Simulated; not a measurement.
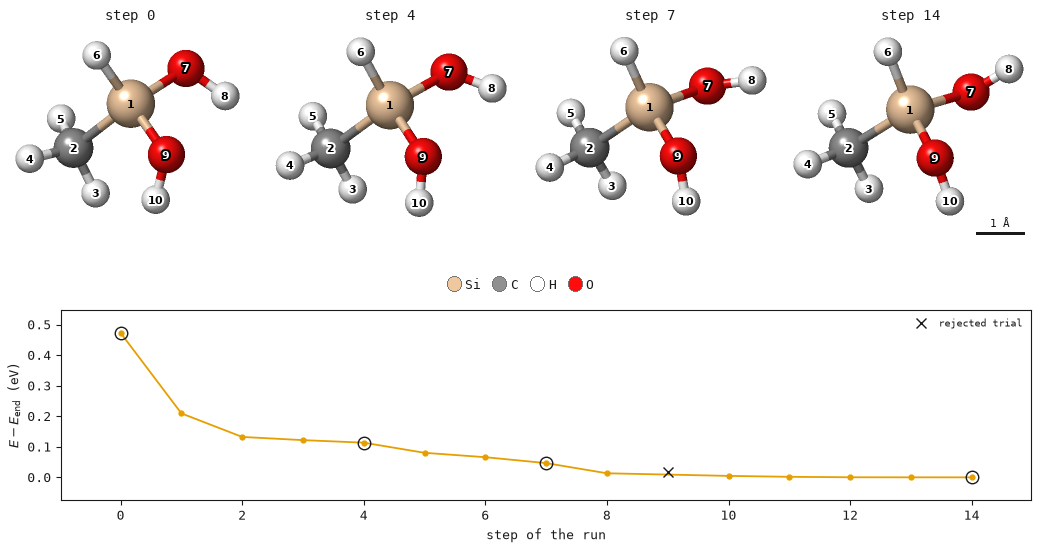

Frames of a relaxation of CH₆O₂Si, marked on the history of the run. The picture is a ball-and-stick view, seen from a free direction.

The run prepares the start of a later molecular dynamics calculation, from a guessed geometry.

Method: RKS r2SCAN-D4/6-31G. Set-up: no spin polarisation; force threshold 0.02 eV/Å; at most 40 steps.

Describe the path.

The atom that moves furthest after the best rigid fit is H8 (0.59 Å). By element the largest moves are H 0.59 Å, O 0.54 Å, Si 0.13 Å, C 0.12 Å. Among the contacts that change: Si1–O7 1.679 → 1.724 Å, Si1–H6 1.460 → 1.499 Å, O7–H8 1.010 → 0.971 Å, C2–H3 1.110 → 1.096 Å. Among the angles between lasting bonds that change: Si1–O7–H8 109.5° → 123.0°, Si1–O9–H10 109.5° → 122.8°, H6–Si1–O9 109.5° → 101.9°. Among other motions, groups turn about Si1–O7 by about 90°, Si1–O9 by about 45°, Si1–C2 by about 20°. After 13 accepted moves (14 points after the start) the energy has fallen by 0.473 eV. The largest force component goes from 2.3 to 0.0098 eV/Å. The line search rejected the trial step at point 9 of the run, counted from 0. The run took 49 s on 1 thread of Arm Neoverse V2 (shared host), peak memory 0.15 GiB. From step 0 to 4: H10 moves most (0.30 Å), energy −0.359 eV. From step 4 to 7: O7 moves most (0.34 Å), energy −0.067 eV. From step 7 to 14: H8 moves most (0.24 Å), energy −0.047 eV.

```csv
step,"E − E(0), eV","largest force component, eV/Å",note
0,0.0000,2.3384,
1,-0.2635,1.1129,
2,-0.3406,0.2712,
3,-0.3510,0.2235,
4,-0.3593,0.2025,
5,-0.3925,0.3077,
6,-0.4069,0.6884,
7,-0.4262,0.4075,
8,-0.4595,0.1057,
9,-0.4542,0.4345,rejected
10,-0.4681,0.0571,
11,-0.4711,0.1662,
12,-0.4726,0.0189,
13,-0.4728,0.0226,
14,-0.4728,0.0098,
```

Limits of the set-up: the basis has no polarisation functions, which atoms past neon need.
